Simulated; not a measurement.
# Zr: a trial structure relaxed

Aim: relax Zr from this start, trigonal selenium type (P3_121, No. 152), and see where it ends.

Computed with an electronic-structure code (DFT r2SCAN, scalar-relativistic, plane waves, PAW, unless a step's input says otherwise).

### 1 The starting structure

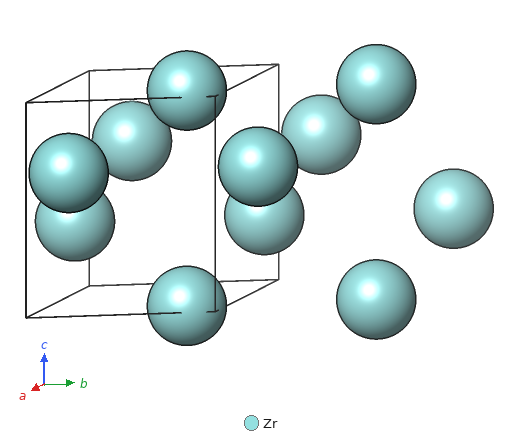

The starting structure, seen slightly off an axis (zirconium light teal). 1×2×1 cells are drawn. Atoms on the faces are drawn again on the opposite ones.

As a file:

```cif
data_structure
_symmetry_space_group_name_H-M 'P 1'
_symmetry_Int_Tables_number 1
_cell_length_a 4.1830
_cell_length_b 4.1830
_cell_length_c 4.7457
_cell_angle_alpha 90.000
_cell_angle_beta 90.000
_cell_angle_gamma 120.000
_cell_volume 71.91
loop_
_atom_site_label
_atom_site_type_symbol
_atom_site_fract_x
_atom_site_fract_y
_atom_site_fract_z
_atom_site_occupancy
Zr1 Zr 0.22540 0.00000 0.33333 1
Zr2 Zr 0.00000 0.22540 0.66667 1
Zr3 Zr 0.77460 0.77460 0.00000 1
```

### 2 Quick check of gap, pressure and forces

input.yaml reads:

```yaml
crystal:
  lattice:
    - [4.1829782961, 0.0, 0.0]
    - [-2.0914891481, 3.622565468, 0.0]
    - [0.0, 0.0, 4.7457289016]
  atoms:
    - { symbol: Zr, position: [0.2254, 0.0, 0.3333333333] }
    - { symbol: Zr, position: [0.0, 0.2254, 0.6666666667] }
    - { symbol: Zr, position: [0.7746, 0.7746, 0.0] }
basis:
  ecutwfc: 500
kpoints:
  mp_grid: { grid: [6, 6, 4] }
hamiltonian:
  xc: r2scan
scf:
  occupations: { method: gaussian, width: 0.1 }
  lower_state_search: "off"
output:
  forces: true
  stress: true
  eigenvalues: true
```

What it wrote (excerpt; [...] marks lines left out):

```text
[...]
SCF converged after 7 iterations
Free energy (F): -12579.740279 eV
[...]
E sigma→0 (E₀):  -12579.735490 eV
Entropy (-TS):   -0.009577 eV (-3.192 meV/atom)
Fermi energy:    13.036234 eV
[...]
--- Forces (eV/Å), atoms counted from 1 ---
  atom   1  Zr     3.95278387     0.00000000     0.00000000
  atom   2  Zr    -1.97639194     3.42321125     0.00000000
  atom   3  Zr    -1.97639194    -3.42321125    -0.00000000
[...]
--- Stress (GPa, compression-positive) ---
        8.533947       0.000000       0.000000
        0.000000       8.533947      -0.000000
        0.000000       0.000000       7.789935
  P = ⅓ Tr σ = 8.2859 GPa (82.859 kbar)
--- Band table (eV; the first three rows and the last of 24) ---
  k-point 0: bands = ["-37.8439", "-36.6340", "-36.6340", "-16.4651", "-16.4651", "-15.7628", "-14.4908", "-14.4908", "-14.2180", "-13.0308", "-13.0308", "-12.5730", "8.0620", "10.3774", "10.3774", "11.3039", "11.6656", "11.6656", "13.2886", "14.4881", "14.4881", "16.2579"]
[...]
```

Wall time 7.5 s (1 thread of an x86-64 CPU, shared host); peak memory 0.51 GiB.

The probe gives pressure 8.3 GPa, largest force 3.95 eV/Å, gap on this mesh none (metal). Stress or forces are large, so a loose relaxation on a coarse mesh comes first.

[end of part 1 of 4]
